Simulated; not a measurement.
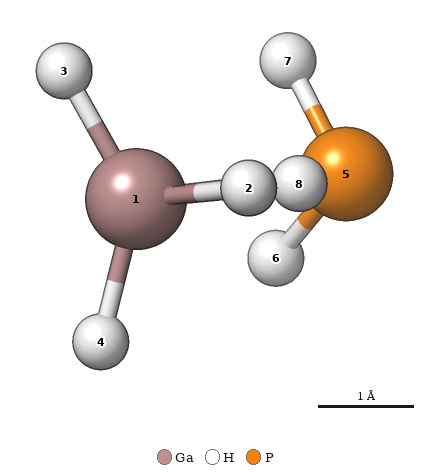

**Figure 1.** The structure as given in the input (ball-and-stick view, seen at a tilt; atoms are numbered from 1 in the order of the input). Sticks mark near contacts. Bond lengths as drawn: Ga–H 1.55 to 1.74 Å, Ga–P 2.66 Å and H–P 1.43 Å.

Molecular dynamics of GaPH6 (part 1 of 3)

- system: GaPH6
- method: RKS PBE0/def2-SVP

It belongs to a series of runs on one base structure; here: dynamics from the highest image of the converged band. Figures and captions count atoms from 1; the log counts them from 0 in places.

### Output
```
Engine: dft, aarch64-unknown-linux-gnu
Functional definition: PBE0
  parameter a = 0.25
  parameter kappa = 0.804
  parameter beta = 0.06672455060314922
  exchange = (1 - a)*pbe_x(kappa = kappa, mu = beta*pi^2/3) + a*exact_x
  correlation = pbe_c(beta = beta)
849 factors; integrals over basis functions are off by at most 3.7e-4 eV
mean field evaluation 1: about -61741.4527 eV, gradient 2.0e1 eV
mean field evaluation 2: about -61741.4771 eV, gradient 2.3e1 eV
mean field evaluation 4: about -61742.0444 eV, gradient 3.3e-1 eV
mean field evaluation 8: about -61742.0439 eV, gradient 2.4e-2 eV
mean field -61742.04388259 eV, -2268.9782624248 hartree, gradient 6.4e-5 eV, S^2 0.000000; 0 other end points of the search recorded, 0 dependent functions left out
the calculation of the forces begins
reference -61742.04391027 eV, -2268.9782634420 hartree; 26, 26 occupied and 54, 54 virtual orbitals, 849 factors
md step     0: t =     0.00 fs  T =   300.0 K  F+E_penalty+E_count = -61742.04388259 eV  E_kin = 0.232668 eV  conserved = -61741.81121459 eV  (23 SCF iters)
these checks for a lower state are left out or cut short: starts, cluster_reference, orbital_swaps, neighbouring_geometries, increment
849 factors; integrals over basis functions are off by at most 3.5e-4 eV
mean field evaluation 16: about -61742.0394 eV, gradient 2.3e-3 eV
mean field -61742.03926170 eV, -2268.9780926101 hartree, gradient 3.6e-5 eV, S^2 0.000000; 0 other end points of the search recorded, 0 dependent functions left out
the calculation of the forces begins
reference -61742.03928936 eV, -2268.9780936267 hartree; 26, 26 occupied and 54, 54 virtual orbitals, 849 factors
md step     1: t =     0.50 fs  T =   294.1 K  F+E_penalty+E_count = -61742.03926170 eV  E_kin = 0.228126 eV  conserved = -61741.81113604 eV  (23 SCF iters)
[... from here on the SCF iterations and repeated set-up lines of each step are left out, up to the last step ...]
md step     2: t =     1.00 fs  T =   278.6 K  F+E_penalty+E_count = -61742.02706678 eV  E_kin = 0.216085 eV  conserved = -61741.81098188 eV  (23 SCF iters)
md step     3: t =     1.50 fs  T =   256.4 K  F+E_penalty+E_count = -61742.00964914 eV  E_kin = 0.198865 eV  conserved = -61741.81078397 eV  (23 SCF iters)
md step     4: t =     2.00 fs  T =   231.5 K  F+E_penalty+E_count = -61741.99008641 eV  E_kin = 0.179510 eV  conserved = -61741.81057661 eV  (24 SCF iters)
md step     5: t =     2.50 fs  T =   207.9 K  F+E_penalty+E_count = -61741.97162670 eV  E_kin = 0.161233 eV  conserved = -61741.81039410 eV  (24 SCF iters)
md step     6: t =     3.00 fs  T =   189.4 K  F+E_penalty+E_count = -61741.95714217 eV  E_kin = 0.146877 eV  conserved = -61741.81026493 eV  (24 SCF iters)
md step     7: t =     3.50 fs  T =   178.5 K  F+E_penalty+E_count = -61741.94867230 eV  E_kin = 0.138465 eV  conserved = -61741.81020763 eV  (24 SCF iters)
md step     8: t =     4.00 fs  T =   176.5 K  F+E_penalty+E_count = -61741.94712662 eV  E_kin = 0.136899 eV  conserved = -61741.81022757 eV  (24 SCF iters)
md step     9: t =     4.50 fs  T =   182.9 K  F+E_penalty+E_count = -61741.95219562 eV  E_kin = 0.141879 eV  conserved = -61741.81031679 eV  (24 SCF iters)
md step    10: t =     5.00 fs  T =   196.0 K  F+E_penalty+E_count = -61741.96247431 eV  E_kin = 0.152018 eV  conserved = -61741.81045643 eV  (23 SCF iters)
md step    11: t =     5.50 fs  T =   212.9 K  F+E_penalty+E_count = -61741.97575979 eV  E_kin = 0.165139 eV  conserved = -61741.81062127 eV  (23 SCF iters)
md step    12: t =     6.00 fs  T =   230.4 K  F+E_penalty+E_count = -61741.98945578 eV  E_kin = 0.178672 eV  conserved = -61741.81078401 eV  (23 SCF iters)
md step    13: t =     6.50 fs  T =   245.1 K  F+E_penalty+E_count = -61742.00101810 eV  E_kin = 0.190101 eV  conserved = -61741.81091723 eV  (23 SCF iters)
md step    14: t =     7.00 fs  T =   254.5 K  F+E_penalty+E_count = -61742.00839601 eV  E_kin = 0.197399 eV  conserved = -61741.81099665 eV  (23 SCF iters)
md step    15: t =     7.50 fs  T =   257.1 K  F+E_penalty+E_count = -61742.01042944 eV  E_kin = 0.199428 eV  conserved = -61741.81100191 eV  (23 SCF iters)
md step    16: t =     8.00 fs  T =   253.0 K  F+E_penalty+E_count = -61742.00716460 eV  E_kin = 0.196243 eV  conserved = -61741.81092186 eV  (23 SCF iters)
md step    17: t =     8.50 fs  T =   244.0 K  F+E_penalty+E_count = -61742.00001230 eV  E_kin = 0.189251 eV  conserved = -61741.81076162 eV  (23 SCF iters)
md step    18: t =     9.00 fs  T =   233.5 K  F+E_penalty+E_count = -61741.99164701 eV  E_kin = 0.181099 eV  conserved = -61741.81054849 eV  (23 SCF iters)
md step    19: t =     9.50 fs  T =   225.9 K  F+E_penalty+E_count = -61741.98556077 eV  E_kin = 0.175229 eV  conserved = -61741.81033194 eV  (23 SCF iters)
md step    20: t =    10.00 fs  T =   225.8 K  F+E_penalty+E_count = -61741.98528208 eV  E_kin = 0.175109 eV  conserved = -61741.81017357 eV  (23 SCF iters)
md step    21: t =    10.50 fs  T =   236.4 K  F+E_penalty+E_count = -61741.99343292 eV  E_kin = 0.183308 eV  conserved = -61741.81012478 eV  (23 SCF iters)
md step    22: t =    11.00 fs  T =   258.8 K  F+E_penalty+E_count = -61742.01095241 eV  E_kin = 0.200749 eV  conserved = -61741.81020306 eV  (23 SCF iters)
md step    23: t =    11.50 fs  T =   292.0 K  F+E_penalty+E_count = -61742.03683064 eV  E_kin = 0.226449 eV  conserved = -61741.81038209 eV  (24 SCF iters)
md step    24: t =    12.00 fs  T =   332.5 K  F+E_penalty+E_count = -61742.06850917 eV  E_kin = 0.257910 eV  conserved = -61741.81059942 eV  (24 SCF iters)
md step    25: t =    12.50 fs  T =   376.5 K  F+E_penalty+E_count = -61742.10281263 eV  E_kin = 0.292029 eV  conserved = -61741.81078405 eV  (24 SCF iters)
md step    26: t =    13.00 fs  T =   420.5 K  F+E_penalty+E_count = -61742.13701042 eV  E_kin = 0.326123 eV  conserved = -61741.81088726 eV  (24 SCF iters)
md step    27: t =    13.50 fs  T =   462.4 K  F+E_penalty+E_count = -61742.16954527 eV  E_kin = 0.358642 eV  conserved = -61741.81090279 eV  (24 SCF iters)
md step    28: t =    14.00 fs  T =   501.9 K  F+E_penalty+E_count = -61742.20013551 eV  E_kin = 0.389272 eV  conserved = -61741.81086317 eV  (24 SCF iters)
md step    29: t =    14.50 fs  T =   539.6 K  F+E_penalty+E_count = -61742.22930732 eV  E_kin = 0.418494 eV  conserved = -61741.81081288 eV  (24 SCF iters)
md step    30: t =    15.00 fs  T =   576.3 K  F+E_penalty+E_count = -61742.25775023 eV  E_kin = 0.446972 eV  conserved = -61741.81077777 eV  (24 SCF iters)
md step    31: t =    15.50 fs  T =   612.7 K  F+E_penalty+E_count = -61742.28595482 eV  E_kin = 0.475205 eV  conserved = -61741.81074988 eV  (24 SCF iters)
md step    32: t =    16.00 fs  T =   649.4 K  F+E_penalty+E_count = -61742.31432253 eV  E_kin = 0.503617 eV  conserved = -61741.81070515 eV  (24 SCF iters)
md step    33: t =    16.50 fs  T =   687.1 K  F+E_penalty+E_count = -61742.34351992 eV  E_kin = 0.532890 eV  conserved = -61741.81062953 eV  (24 SCF iters)
md step    34: t =    17.00 fs  T =   727.4 K  F+E_penalty+E_count = -61742.37469509 eV  E_kin = 0.564162 eV  conserved = -61741.81053263 eV  (23 SCF iters)
md step    35: t =    17.50 fs  T =   772.2 K  F+E_penalty+E_count = -61742.40933199 eV  E_kin = 0.598888 eV  conserved = -61741.81044429 eV  (23 SCF iters)
md step    36: t =    18.00 fs  T =   823.1 K  F+E_penalty+E_count = -61742.44878295 eV  E_kin = 0.638380 eV  conserved = -61741.81040275 eV  (23 SCF iters)
md step    37: t =    18.50 fs  T =   881.0 K  F+E_penalty+E_count = -61742.49367212 eV  E_kin = 0.683231 eV  conserved = -61741.81044155 eV  (23 SCF iters)
md step    38: t =    19.00 fs  T =   944.9 K  F+E_penalty+E_count = -61742.54337685 eV  E_kin = 0.732799 eV  conserved = -61741.81057831 eV  (23 SCF iters)
md step    39: t =    19.50 fs  T =  1012.1 K  F+E_penalty+E_count = -61742.59575902 eV  E_kin = 0.784951 eV  conserved = -61741.81080785 eV  (24 SCF iters)
md step    40: t =    20.00 fs  T =  1078.2 K  F+E_penalty+E_count = -61742.64729009 eV  E_kin = 0.836200 eV  conserved = -61741.81108963 eV  (22 SCF iters)
md step    41: t =    20.50 fs  T =  1137.7 K  F+E_penalty+E_count = -61742.69372202 eV  E_kin = 0.882377 eV  conserved = -61741.81134548 eV  (23 SCF iters)
md step    42: t =    21.00 fs  T =  1186.0 K  F+E_penalty+E_count = -61742.73132453 eV  E_kin = 0.919848 eV  conserved = -61741.81147643 eV  (23 SCF iters)
md step    43: t =    21.50 fs  T =  1221.0 K  F+E_penalty+E_count = -61742.75838039 eV  E_kin = 0.946966 eV  conserved = -61741.81141417 eV  (23 SCF iters)
md step    44: t =    22.00 fs  T =  1244.2 K  F+E_penalty+E_count = -61742.77614357 eV  E_kin = 0.964960 eV  conserved = -61741.81118374 eV  (23 SCF iters)
md step    45: t =    22.50 fs  T =  1260.3 K  F+E_penalty+E_count = -61742.78834980 eV  E_kin = 0.977431 eV  conserved = -61741.81091841 eV  (23 SCF iters)
md step    46: t =    23.00 fs  T =  1274.5 K  F+E_penalty+E_count = -61742.79918499 eV  E_kin = 0.988419 eV  conserved = -61741.81076559 eV  (23 SCF iters)
md step    47: t =    23.50 fs  T =  1289.8 K  F+E_penalty+E_count = -61742.81108886 eV  E_kin = 1.000322 eV  conserved = -61741.81076676 eV  (23 SCF iters)
md step    48: t =    24.00 fs  T =  1306.5 K  F+E_penalty+E_count = -61742.82413090 eV  E_kin = 1.013290 eV  conserved = -61741.81084117 eV  (23 SCF iters)
md step    49: t =    24.50 fs  T =  1323.3 K  F+E_penalty+E_count = -61742.83718576 eV  E_kin = 1.026298 eV  conserved = -61741.81088728 eV  (23 SCF iters)
md step    50: t =    25.00 fs  T =  1339.1 K  F+E_penalty+E_count = -61742.84946241 eV  E_kin = 1.038587 eV  conserved = -61741.81087525 eV  (23 SCF iters)
md step    51: t =    25.50 fs  T =  1354.1 K  F+E_penalty+E_count = -61742.86103757 eV  E_kin = 1.050195 eV  conserved = -61741.81084214 eV  (23 SCF iters)
md step    52: t =    26.00 fs  T =  1368.7 K  F+E_penalty+E_count = -61742.87234449 eV  E_kin = 1.061503 eV  conserved = -61741.81084182 eV  (23 SCF iters)
md step    53: t =    26.50 fs  T =  1382.8 K  F+E_penalty+E_count = -61742.88333915 eV  E_kin = 1.072431 eV  conserved = -61741.81090812 eV  (23 SCF iters)
md step    54: t =    27.00 fs  T =  1395.0 K  F+E_penalty+E_count = -61742.89295059 eV  E_kin = 1.081911 eV  conserved = -61741.81103956 eV  (23 SCF iters)
md step    55: t =    27.50 fs  T =  1402.7 K  F+E_penalty+E_count = -61742.89905396 eV  E_kin = 1.087847 eV  conserved = -61741.81120649 eV  (23 SCF iters)
md step    56: t =    28.00 fs  T =  1402.4 K  F+E_penalty+E_count = -61742.89897069 eV  E_kin = 1.087624 eV  conserved = -61741.81134622 eV  (23 SCF iters)
md step    57: t =    28.50 fs  T =  1391.4 K  F+E_penalty+E_count = -61742.89050231 eV  E_kin = 1.079131 eV  conserved = -61741.81137153 eV  (23 SCF iters)
md step    58: t =    29.00 fs  T =  1369.5 K  F+E_penalty+E_count = -61742.87331443 eV  E_kin = 1.062107 eV  conserved = -61741.81120760 eV  (23 SCF iters)
md step    59: t =    29.50 fs  T =  1339.9 K  F+E_penalty+E_count = -61742.85003856 eV  E_kin = 1.039176 eV  conserved = -61741.81086292 eV  (23 SCF iters)
md step    60: t =    30.00 fs  T =  1309.4 K  F+E_penalty+E_count = -61742.82602387 eV  E_kin = 1.015542 eV  conserved = -61741.81048157 eV  (24 SCF iters)
md step    61: t =    30.50 fs  T =  1285.3 K  F+E_penalty+E_count = -61742.80709839 eV  E_kin = 0.996824 eV  conserved = -61741.81027416 eV  (23 SCF iters)
md step    62: t =    31.00 fs  T =  1271.4 K  F+E_penalty+E_count = -61742.79642276 eV  E_kin = 0.986075 eV  conserved = -61741.81034774 eV  (23 SCF iters)
md step    63: t =    31.50 fs  T =  1266.6 K  F+E_penalty+E_count = -61742.79291304 eV  E_kin = 0.982306 eV  conserved = -61741.81060656 eV  (23 SCF iters)
md step    64: t =    32.00 fs  T =  1265.9 K  F+E_penalty+E_count = -61742.79261955 eV  E_kin = 0.981764 eV  conserved = -61741.81085594 eV  (23 SCF iters)
md step    65: t =    32.50 fs  T =  1264.5 K  F+E_penalty+E_count = -61742.79165425 eV  E_kin = 0.980689 eV  conserved = -61741.81096482 eV  (23 SCF iters)
md step    66: t =    33.00 fs  T =  1260.1 K  F+E_penalty+E_count = -61742.78821761 eV  E_kin = 0.977281 eV  conserved = -61741.81093614 eV  (23 SCF iters)
md step    67: t =    33.50 fs  T =  1253.0 K  F+E_penalty+E_count = -61742.78265404 eV  E_kin = 0.971800 eV  conserved = -61741.81085355 eV  (23 SCF iters)
md step    68: t =    34.00 fs  T =  1244.8 K  F+E_penalty+E_count = -61742.77621676 eV  E_kin = 0.965411 eV  conserved = -61741.81080530 eV  (23 SCF iters)
md step    69: t =    34.50 fs  T =  1236.3 K  F+E_penalty+E_count = -61742.76968906 eV  E_kin = 0.958850 eV  conserved = -61741.81083916 eV  (23 SCF iters)
md step    70: t =    35.00 fs  T =  1227.1 K  F+E_penalty+E_count = -61742.76261313 eV  E_kin = 0.951666 eV  conserved = -61741.81094747 eV  (23 SCF iters)
md step    71: t =    35.50 fs  T =  1215.0 K  F+E_penalty+E_count = -61742.75340799 eV  E_kin = 0.942341 eV  conserved = -61741.81106699 eV  (23 SCF iters)
md step    72: t =    36.00 fs  T =  1198.2 K  F+E_penalty+E_count = -61742.74037596 eV  E_kin = 0.929282 eV  conserved = -61741.81109419 eV  (23 SCF iters)
md step    73: t =    36.50 fs  T =  1176.4 K  F+E_penalty+E_count = -61742.72331785 eV  E_kin = 0.912388 eV  conserved = -61741.81092964 eV  (23 SCF iters)
md step    74: t =    37.00 fs  T =  1153.3 K  F+E_penalty+E_count = -61742.70500514 eV  E_kin = 0.894446 eV  conserved = -61741.81055962 eV  (23 SCF iters)
md step    75: t =    37.50 fs  T =  1136.1 K  F+E_penalty+E_count = -61742.69126903 eV  E_kin = 0.881142 eV  conserved = -61741.81012661 eV  (23 SCF iters)
md step    76: t =    38.00 fs  T =  1133.2 K  F+E_penalty+E_count = -61742.68876431 eV  E_kin = 0.878884 eV  conserved = -61741.80988064 eV  (23 SCF iters)
md step    77: t =    38.50 fs  T =  1149.1 K  F+E_penalty+E_count = -61742.70122012 eV  E_kin = 0.891225 eV  conserved = -61741.80999489 eV  (23 SCF iters)
md step    78: t =    39.00 fs  T =  1181.7 K  F+E_penalty+E_count = -61742.72690326 eV  E_kin = 0.916494 eV  conserved = -61741.81040916 eV  (23 SCF iters)
md step    79: t =    39.50 fs  T =  1223.1 K  F+E_penalty+E_count = -61742.75950138 eV  E_kin = 0.948613 eV  conserved = -61741.81088885 eV  (23 SCF iters)
md step    80: t =    40.00 fs  T =  1264.1 K  F+E_penalty+E_count = -61742.79160308 eV  E_kin = 0.980382 eV  conserved = -61741.81122092 eV  (23 SCF iters)
md step    81: t =    40.50 fs  T =  1297.9 K  F+E_penalty+E_count = -61742.81795955 eV  E_kin = 1.006627 eV  conserved = -61741.81133305 eV  (24 SCF iters)
md step    82: t =    41.00 fs  T =  1322.2 K  F+E_penalty+E_count = -61742.83668630 eV  E_kin = 1.025411 eV  conserved = -61741.81127545 eV  (23 SCF iters)
md step    83: t =    41.50 fs  T =  1337.6 K  F+E_penalty+E_count = -61742.84856809 eV  E_kin = 1.037424 eV  conserved = -61741.81114458 eV  (23 SCF iters)
md step    84: t =    42.00 fs  T =  1346.8 K  F+E_penalty+E_count = -61742.85557198 eV  E_kin = 1.044546 eV  conserved = -61741.81102576 eV  (23 SCF iters)
md step    85: t =    42.50 fs  T =  1352.0 K  F+E_penalty+E_count = -61742.85949608 eV  E_kin = 1.048529 eV  conserved = -61741.81096731 eV  (23 SCF iters)
md step    86: t =    43.00 fs  T =  1354.2 K  F+E_penalty+E_count = -61742.86123215 eV  E_kin = 1.050270 eV  conserved = -61741.81096258 eV  (23 SCF iters)
md step    87: t =    43.50 fs  T =  1353.7 K  F+E_penalty+E_count = -61742.86086449 eV  E_kin = 1.049907 eV  conserved = -61741.81095723 eV  (23 SCF iters)
md step    88: t =    44.00 fs  T =  1350.9 K  F+E_penalty+E_count = -61742.85855026 eV  E_kin = 1.047680 eV  conserved = -61741.81087054 eV  (23 SCF iters)
md step    89: t =    44.50 fs  T =  1347.5 K  F+E_penalty+E_count = -61742.85574564 eV  E_kin = 1.045086 eV  conserved = -61741.81065954 eV  (23 SCF iters)
md step    90: t =    45.00 fs  T =  1347.9 K  F+E_penalty+E_count = -61742.85575897 eV  E_kin = 1.045361 eV  conserved = -61741.81039814 eV  (23 SCF iters)
md step    91: t =    45.50 fs  T =  1356.8 K  F+E_penalty+E_count = -61742.86255184 eV  E_kin = 1.052284 eV  conserved = -61741.81026757 eV  (23 SCF iters)
md step    92: t =    46.00 fs  T =  1376.6 K  F+E_penalty+E_count = -61742.87802219 eV  E_kin = 1.067610 eV  conserved = -61741.81041228 eV  (23 SCF iters)
md step    93: t =    46.50 fs  T =  1404.3 K  F+E_penalty+E_count = -61742.89990943 eV  E_kin = 1.089122 eV  conserved = -61741.81078707 eV  (23 SCF iters)
md step    94: t =    47.00 fs  T =  1432.9 K  F+E_penalty+E_count = -61742.92248299 eV  E_kin = 1.111297 eV  conserved = -61741.81118619 eV  (23 SCF iters)
md step    95: t =    47.50 fs  T =  1454.6 K  F+E_penalty+E_count = -61742.93958693 eV  E_kin = 1.128164 eV  conserved = -61741.81142332 eV  (23 SCF iters)
```

The PBE0/def2-SVP dynamics run behind this (8 atoms in its input) took 8.6 min of wall time on one thread of Arm Neoverse V1, with a peak memory of 0.18 GiB. Launch command: `dft run input.yaml --threads 1 --pin off --max-ram 2048MiB --backend cpu --events-out ev --progress --plain --runs-dir out`. The host was shared, so the time is rough. The program was a development build.
